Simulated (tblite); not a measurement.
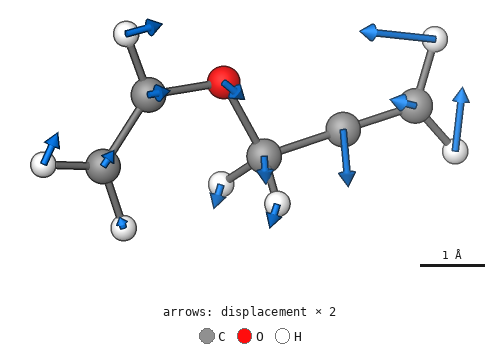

This is a relaxation of C₅H₇O (multiplicity 2). The starting structure is drawn; blue arrows show the displacements, 2 times their true length. The two geometries are superimposed by the best rigid fit.

A ball-and-stick model, seen at a tilt.

Method: GFN2-xTB geometry optimisation, gas phase (tblite 0.8.0). 

Atoms of which element are displaced furthest, and by how much?

Answer. Hydrogen: up to 0.69 Å, against 0.47 Å for carbon.

Describe the change and its energy.

Answer. The atom that moves furthest after the best rigid fit is an H atom (0.69 Å). By element the largest moves are H 0.69 Å, C 0.47 Å, O 0.25 Å. Near-neighbour distances that change, for instance: C–C 1.315 → 1.291 Å, C–C 1.341 → 1.324 Å, C–O 1.362 → 1.350 Å, C–H 1.083 → 1.073 Å. Bond angles that change, for instance: C–C–C 179.3° → 143.7°, H–C–H 119.2° → 114.4°, C–C–H 119.8° → 123.2°. The energy falls by 0.190 eV in 49 geometry steps. The run took 0.21 s on 1 thread of Arm Neoverse V1, on a shared host.
